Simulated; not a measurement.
**Run report: O, molecular dynamics (part 5 of 5)**

O (disordered cell, 12 atoms in the cell); DFT PBE-D3(BJ), scalar-relativistic, plane waves, PAW, spin-polarised; cutoff 420 eV, 1×1×1 k-mesh, Fermi–Dirac smearing of 0.02 eV, collinear spins. It belongs to a series of runs on one base structure; here: dynamics from the last frame of the run before.

Geometry of the input (Å; fractional positions):
```
6.0876  0.0000  0.0000
0.0000  6.0876  0.0000
0.0000  0.0000  6.0876
O  0.2318  0.3241  0.2640
O  0.3359  0.1937  0.1484
O  0.7546  0.3128  0.1914
O  0.6828  0.4930  0.1362
O  0.8531  0.2156  0.7467
O  1.0170  0.2067  0.6347
O  0.5665  0.8250  0.6843
O  0.5549  0.9654  0.5448
O  0.2565  0.6390  0.9495
O  0.1551  0.6296  0.7767
O  0.9827  0.7639  0.3950
O  0.9813  0.8724  0.2281
```

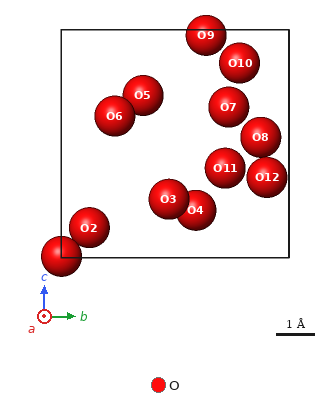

The geometry at step 359 of the log (spheres-only view of the cell of the calculation, along the a axis; atoms are numbered from 1 in the order of the input).

Trajectory as extended XYZ, continued
```
12
Lattice="6.0876 0.0000 0.0000 0.0000 6.0876 0.0000 0.0000 0.0000 6.0876" Properties=species:S:1:pos:R:3:forces:R:3 step=319 time_fs=319.0 energy=-6779.57487 temperature=336.9
O     2.8364   -0.0220    0.0586   -1.3030   1.7671   1.1842
O     2.1020    0.8522    0.5768    1.3460  -1.3896  -0.9420
O     4.6020    2.8362    1.5611    1.4463  -1.0003   0.5291
O     3.6493    3.4375    1.1714   -1.5342   0.9126  -0.7192
O     4.5950    1.9659    4.2122    0.2934  -0.0333   0.0793
O     5.7600    1.7688    3.9020   -0.2446  -0.0380   0.1078
O     3.1041    4.7707    4.0274    0.7260   0.2223  -0.4606
O     3.6479    5.5006    3.2045   -0.2580  -0.3526   0.4745
O     0.6536    3.7254    5.9788    0.4550  -0.7589   0.4008
O     0.2031    4.5914    5.2766   -0.4623   0.7327  -0.5440
O     7.1846    4.4338    2.6089   -0.5503   0.2539  -0.4049
O     6.5408    5.3507    2.1192    0.0856  -0.3160   0.2954
12
Lattice="6.0876 0.0000 0.0000 0.0000 6.0876 0.0000 0.0000 0.0000 6.0876" Properties=species:S:1:pos:R:3:forces:R:3 step=325 time_fs=325.0 energy=-6779.60196 temperature=372.3
O     2.8518   -0.0250    0.0483   -0.8141   1.1815   0.8821
O     2.1389    0.8197    0.6090    0.8855  -0.7698  -0.6839
O     4.6084    2.8367    1.5726   -0.8222   0.4457  -0.3935
O     3.6296    3.4780    1.1896    0.7331  -0.5698   0.1711
O     4.5881    2.0047    4.2252   -0.3328   0.0753   0.2537
O     5.7136    1.7209    3.8769    0.3892  -0.1620  -0.0488
O     3.1149    4.7438    4.0191    0.0362  -0.6806   0.5786
O     3.6388    5.4628    3.2063    0.4315   0.5976  -0.5186
O     0.6252    3.7414    5.9953   -0.2018   0.5131  -0.6909
O     0.1939    4.6240    5.2585    0.1952  -0.5568   0.4993
O     7.1938    4.4363    2.5815   -0.0419  -0.5038   0.0192
O     6.5817    5.3680    2.1152   -0.4580   0.4293  -0.0683
12
Lattice="6.0876 0.0000 0.0000 0.0000 6.0876 0.0000 0.0000 0.0000 6.0876" Properties=species:S:1:pos:R:3:forces:R:3 step=332 time_fs=332.0 energy=-6779.54904 temperature=354.3
O     2.8573   -0.0073    0.0519    1.8729  -2.0088  -1.4680
O     2.1980    0.7708    0.6370   -1.7642   2.4383   1.5880
O     4.5969    2.8474    1.5771   -0.9694   0.5578  -0.4350
O     3.6227    3.5128    1.2144    0.8853  -0.7270   0.1738
O     4.5748    2.0519    4.2463    0.5033  -0.2188  -0.0474
O     5.6648    1.6603    3.8469   -0.4356   0.1178   0.2625
O     3.1311    4.6959    4.0218    0.3110  -0.2058   0.0928
O     3.6377    5.4313    3.1977    0.1191   0.1905   0.0367
O     0.5873    3.7717    5.9983   -0.0758   0.2570  -0.5203
O     0.1868    4.6505    5.2482    0.0727  -0.3072   0.2825
O     7.2021    4.4276    2.5481   -0.2417  -0.1829  -0.0875
O     6.6194    5.3984    2.1097   -0.2777   0.0892   0.1218
12
Lattice="6.0876 0.0000 0.0000 0.0000 6.0876 0.0000 0.0000 0.0000 6.0876" Properties=species:S:1:pos:R:3:forces:R:3 step=339 time_fs=339.0 energy=-6779.54755 temperature=370.4
O     2.8998   -0.0266    0.0287   -0.7863   1.1331   0.9535
O     2.2250    0.7711    0.6962    0.9297  -0.6720  -0.8799
O     4.5646    2.8690    1.5717    1.5561  -1.2243   0.4859
O     3.6337    3.5327    1.2421   -1.6284   1.0063  -0.7778
O     4.5736    2.0944    4.2673    0.5268  -0.3172  -0.1053
O     5.6043    1.6011    3.8233   -0.4442   0.2043   0.3150
O     3.1569    4.6410    4.0269    0.6608   0.4840  -0.6573
O     3.6400    5.4042    3.1903   -0.3008  -0.4491   0.8102
O     0.5474    3.8071    5.9888    0.4540  -0.9793   0.5256
O     0.1804    4.6718    5.2432   -0.4517   0.9334  -0.7968
O     7.2031    4.4141    2.5112   -0.5720   0.4883  -0.2839
O     6.6500    5.4312    2.1079    0.0556  -0.6072   0.4111
12
Lattice="6.0876 0.0000 0.0000 0.0000 6.0876 0.0000 0.0000 0.0000 6.0876" Properties=species:S:1:pos:R:3:forces:R:3 step=346 time_fs=346.0 energy=-6779.56732 temperature=398.8
O     2.9285   -0.0228    0.0258   -0.9715   1.3489   1.1824
O     2.2715    0.7616    0.7380    1.1360  -0.8899  -1.1764
O     4.5623    2.8658    1.5750   -0.5859   0.3164  -0.2702
O     3.6120    3.5719    1.2527    0.5257  -0.5820  -0.0610
O     4.5857    2.1299    4.2870   -0.2847   0.0806   0.2583
O     5.5318    1.5451    3.8072    0.3887  -0.2181  -0.0476
O     3.1998    4.5944    4.0180   -0.0721  -0.5254   0.4818
O     3.6364    5.3681    3.2014    0.3290   0.6296  -0.2878
O     0.5167    3.8227    5.9874   -0.1285   0.4183  -0.6864
O     0.1639    4.7129    5.2217    0.1403  -0.4564   0.3847
O     7.1896    4.4104    2.4667   -0.0457  -0.3915   0.1428
O     6.6806    5.4512    2.1166   -0.4314   0.2698   0.0793
12
Lattice="6.0876 0.0000 0.0000 0.0000 6.0876 0.0000 0.0000 0.0000 6.0876" Properties=species:S:1:pos:R:3:forces:R:3 step=353 time_fs=353.0 energy=-6779.52103 temperature=379.6
O     2.9377    0.0105    0.0475    1.7093  -1.9265  -1.9646
O     2.3438    0.7360    0.7561   -1.5394   2.3460   1.9023
O     4.5485    2.8677    1.5725   -1.1042   0.7297  -0.4367
O     3.5996    3.5987    1.2596    1.0607  -1.0293   0.0756
O     4.5939    2.1658    4.3125    0.3106  -0.3756  -0.0757
O     5.4651    1.4843    3.7916   -0.1768   0.2103   0.2835
O     3.2439    4.5354    4.0189   -0.0064  -0.1705   0.1956
O     3.6400    5.3461    3.2086    0.1418   0.3554   0.0493
O     0.4835    3.8465    5.9695   -0.1079   0.3955  -0.6510
O     0.1494    4.7457    5.2073    0.1322  -0.4192   0.3370
O     7.1726    4.3981    2.4244   -0.0899  -0.1865   0.1504
O     6.7007    5.4764    2.1290   -0.3300   0.0706   0.1345
12
Lattice="6.0876 0.0000 0.0000 0.0000 6.0876 0.0000 0.0000 0.0000 6.0876" Properties=species:S:1:pos:R:3:forces:R:3 step=359 time_fs=359.0 energy=-6779.55675 temperature=412.9
O     2.9732    0.0095    0.0352   -0.1074   0.2877   0.1977
O     2.3830    0.7537    0.8017    0.2672   0.1065  -0.2754
O     4.5153    2.8827    1.5616    1.2589  -1.1145   0.3491
O     3.6090    3.6016    1.2658   -1.2851   0.8032  -0.7136
O     4.6066    2.1891    4.3337    0.5194  -0.6528  -0.2468
O     5.4047    1.4354    3.7839   -0.3516   0.4667   0.4427
O     3.2820    4.4801    4.0244    0.3011   0.7884  -0.6650
O     3.6468    5.3353    3.2158   -0.2728  -0.5597   0.9066
O     0.4528    3.8745    5.9401    0.3773  -0.9484   0.4975
O     0.1393    4.7662    5.2012   -0.3403   0.9402  -0.8035
O     7.1557    4.3834    2.3912   -0.3828   0.6486   0.0090
O     6.7104    5.4996    2.1428    0.0160  -0.7657   0.3016
12
Lattice="6.0876 0.0000 0.0000 0.0000 6.0876 0.0000 0.0000 0.0000 6.0876" Properties=species:S:1:pos:R:3:forces:R:3 step=366 time_fs=366.0 energy=-6779.53490 temperature=405.2
O     3.0128    0.0159    0.0264   -1.1828   1.6974   1.7187
O     2.4359    0.7778    0.8476    1.3061  -1.3506  -1.8028
O     4.5030    2.8759    1.5558    0.1219  -0.1987  -0.0223
O     3.5926    3.6210    1.2561   -0.1277  -0.1087  -0.3354
O     4.6330    2.2015    4.3540   -0.1709   0.0095   0.2627
O     5.3267    1.3878    3.7849    0.3805  -0.2185  -0.0767
O     3.3331    4.4322    4.0169   -0.1747  -0.0827   0.2093
O     3.6491    5.3116    3.2448    0.0798   0.3446   0.0130
O     0.4247    3.8878    5.9140    0.0119   0.1234  -0.3538
O     0.1203    4.8099    5.1772    0.0436  -0.1197   0.0658
O     7.1269    4.3800    2.3533   -0.0348  -0.0945   0.2262
O     6.7207    5.5099    2.1665   -0.2531  -0.0008   0.0953
12
Lattice="6.0876 0.0000 0.0000 0.0000 6.0876 0.0000 0.0000 0.0000 6.0876" Properties=species:S:1:pos:R:3:forces:R:3 step=373 time_fs=373.0 energy=-6779.51035 temperature=393.0
O     3.0265    0.0607    0.0552    1.0792  -1.4066  -1.6929
O     2.5190    0.7739    0.8535   -1.0067   1.6746   1.5972
O     4.4946    2.8630    1.5494   -1.3289   1.0434  -0.5146
O     3.5718    3.6375    1.2364    1.3456  -1.3226   0.1812
O     4.6575    2.2114    4.3803    0.0377  -0.2709   0.1136
O     5.2566    1.3362    3.7857    0.2198   0.0453   0.0662
O     3.3802    4.3828    4.0140   -0.3525  -0.3675   0.4983
O     3.6530    5.2965    3.2761    0.1284   0.6536  -0.2984
O     0.3975    3.9030    5.8789   -0.1679   0.7538  -0.7854
O     0.1017    4.8523    5.1532    0.2480  -0.7391   0.5368
O     7.0963    4.3749    2.3213    0.1163  -0.4397   0.2913
O     6.7241    5.5191    2.1936   -0.3187   0.3756   0.0066
12
Lattice="6.0876 0.0000 0.0000 0.0000 6.0876 0.0000 0.0000 0.0000 6.0876" Properties=species:S:1:pos:R:3:forces:R:3 step=380 time_fs=380.0 energy=-6779.53536 temperature=412.2
O     3.0619    0.0778    0.0492    0.1253  -0.1036  -0.2245
O     2.5829    0.8059    0.8919   -0.1166   0.2944   0.1468
O     4.4576    2.8720    1.5313    1.0799  -0.9474   0.3350
O     3.5801    3.6239    1.2183   -1.0322   0.7293  -0.6157
O     4.6832    2.2125    4.4095    0.3360  -0.8271  -0.2147
O     5.1927    1.2865    3.7889   -0.0230   0.6104   0.3819
O     3.4184    4.3273    4.0220   -0.0678   0.9956  -0.5150
O     3.6594    5.2955    3.3023   -0.2815  -0.7305   0.6444
O     0.3672    3.9339    5.8254    0.3473  -0.8789   0.4984
O     0.0884    4.8797    5.1401   -0.2369   0.9067  -0.6802
O     7.0676    4.3610    2.2974   -0.1975   0.6567   0.1963
O     6.7195    5.5351    2.2213    0.0670  -0.7055   0.0476
12
Lattice="6.0876 0.0000 0.0000 0.0000 6.0876 0.0000 0.0000 0.0000 6.0876" Properties=species:S:1:pos:R:3:forces:R:3 step=386 time_fs=386.0 energy=-6779.47519 temperature=370.6
O     3.0983    0.0861    0.0346   -1.0525   1.7719   2.0122
O     2.6319    0.8442    0.9323    0.9931  -1.6533  -2.0707
O     4.4430    2.8643    1.5209    0.8541  -0.7005   0.2750
O     3.5711    3.6225    1.1910   -0.7711   0.5506  -0.5037
O     4.7118    2.1967    4.4313   -0.0406  -0.1045   0.2839
O     5.1385    1.2556    3.7989    0.3791  -0.0711  -0.1352
O     3.4485    4.2982    4.0205   -0.2682   0.3193  -0.0151
O     3.6595    5.2825    3.3364   -0.1562  -0.1147   0.0759
O     0.3475    3.9461    5.7864    0.1782  -0.2525   0.0887
O     0.0732    4.9180    5.1177   -0.0415   0.2836  -0.2060
O     7.0395    4.3606    2.2818   -0.0382   0.2006   0.2257
O     6.7158    5.5363    2.2459   -0.0361  -0.2293  -0.0307
12
Lattice="6.0876 0.0000 0.0000 0.0000 6.0876 0.0000 0.0000 0.0000 6.0876" Properties=species:S:1:pos:R:3:forces:R:3 step=393 time_fs=393.0 energy=-6779.47207 temperature=367.1
O     3.1181    0.1346    0.0610    0.3462  -0.5834  -0.7767
O     2.7102    0.8532    0.9343   -0.4808   0.5999   0.7192
O     4.4420    2.8427    1.5133   -1.2605   1.2351  -0.5648
O     3.5469    3.6295    1.1485    1.3831  -1.2963   0.3966
O     4.7447    2.1750    4.4641   -0.0581   0.0105   0.3751
O     5.0852    1.2182    3.8072    0.4116  -0.1138  -0.2505
O     3.4758    4.2698    4.0200   -0.4653  -0.6900   0.6305
O     3.6558    5.2671    3.3763   -0.0329   0.8141  -0.6268
O     0.3285    3.9569    5.7413   -0.1374   0.9949  -0.6688
O     0.0553    4.9672    5.0880    0.3083  -0.9653   0.6378
O     7.0063    4.3631    2.2697    0.1979  -0.6432   0.2126
O     6.7100    5.5339    2.2739   -0.2123   0.6376  -0.0841
12
Lattice="6.0876 0.0000 0.0000 0.0000 6.0876 0.0000 0.0000 0.0000 6.0876" Properties=species:S:1:pos:R:3:forces:R:3 step=400 time_fs=400.0 energy=-6779.46146 temperature=358.0
O     3.1454    0.1691    0.0682    0.5588  -1.0891  -1.3974
O     2.7766    0.8765    0.9538   -0.7761   0.9871   1.3498
O     4.4144    2.8485    1.4934    0.5084  -0.2049   0.1781
O     3.5530    3.6074    1.1135   -0.3338   0.2589  -0.2797
O     4.7764    2.1508    4.5060    0.1997  -0.7806  -0.1767
O     5.0434    1.1804    3.8100    0.1762   0.7726   0.2748
O     3.4906    4.2291    4.0332   -0.2174   0.7808  -0.3225
O     3.6498    5.2679    3.4027   -0.3509  -0.7573   0.2613
O     0.3076    3.9891    5.6816    0.3019  -0.5558   0.3820
O     0.0445    4.9956    5.0720   -0.0970   0.5870  -0.3199
O     6.9775    4.3526    2.2639   -0.0668   0.4613   0.1948
O     6.6994    5.5442    2.2992    0.0970  -0.4598  -0.1443
```

Key numbers

- outcome: finished
- mean temperature over the second half: 340 K
- trajectory: 400 steps, 400 fs
- ensemble: nvt_nose_hoover
- temperature in the input: 350.0 K
- time step: 1 fs
- electrons treated: 72
- potential energy (free energy of the electrons) (last step): −6779.4615 eV
- Fermi energy (last step): −0.638 eV
- net moment of the cell (last step): 12.00 μB
- integrated absolute moment (last step): 12.20 μB
- largest force (length of the vector) (last step): 1.858 eV/Å
- hardware: 1 thread of Intel Xeon (Granite Rapids), 16 GiB of memory available, shared host
- wall time: 10 min
- peak memory: 0.41 GiB

The k-point mesh may be coarse for a cell of this size, so the results may not be converged. So short a trajectory is not equilibrated.
